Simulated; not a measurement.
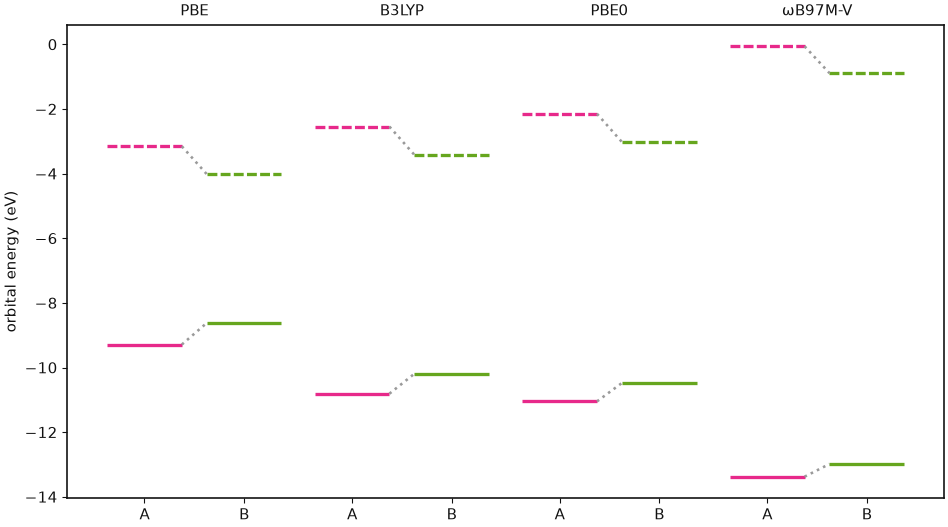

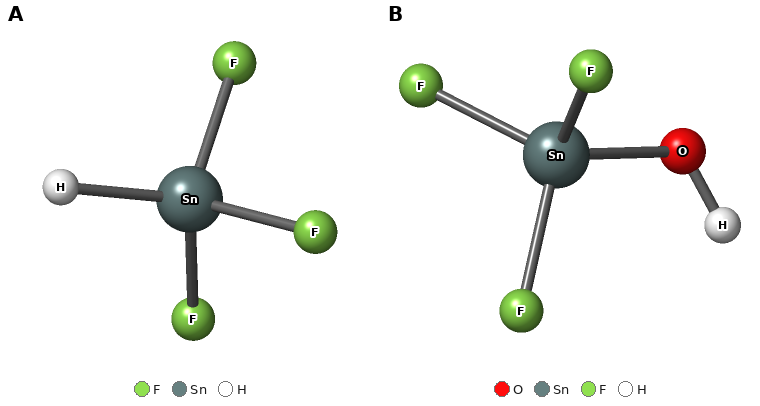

One change: A, SnHF₃ (SMILES [F][SnH]([F])[F]), becomes B, SnHOF₃ (SMILES [OH][Sn]([F])([F])[F]). H on Sn is replaced by OH. HOMO (solid) and LUMO (dashed) computed in def2-TZVPP at PBE0-D4/def2-TZVP geometries, both minima by their frequencies, gas phase.

### What does the change do to HOMO and LUMO?

PBE: the HOMO rises by 0.67 eV, the LUMO falls by 0.86 eV, and the separation goes from 6.13 to 4.60 eV. B3LYP: the HOMO rises by 0.62 eV, the LUMO falls by 0.87 eV, and the separation goes from 8.26 to 6.78 eV. PBE0: the HOMO rises by 0.57 eV, the LUMO falls by 0.87 eV, and the separation goes from 8.90 to 7.46 eV. ωB97M-V: the HOMO rises by 0.39 eV, the LUMO falls by 0.83 eV, and the separation goes from 13.32 to 12.09 eV.

### Do the functionals agree on the effect?

They agree on the direction for both levels; the HOMO shift lies between 0.39 and 0.67 eV and the LUMO shift between −0.87 and −0.83 eV, while the separations themselves differ by up to 7.5 eV between functionals.

Caveats: core potentials past krypton; spin-orbit coupling is left out, and with Sn it can shift these values.
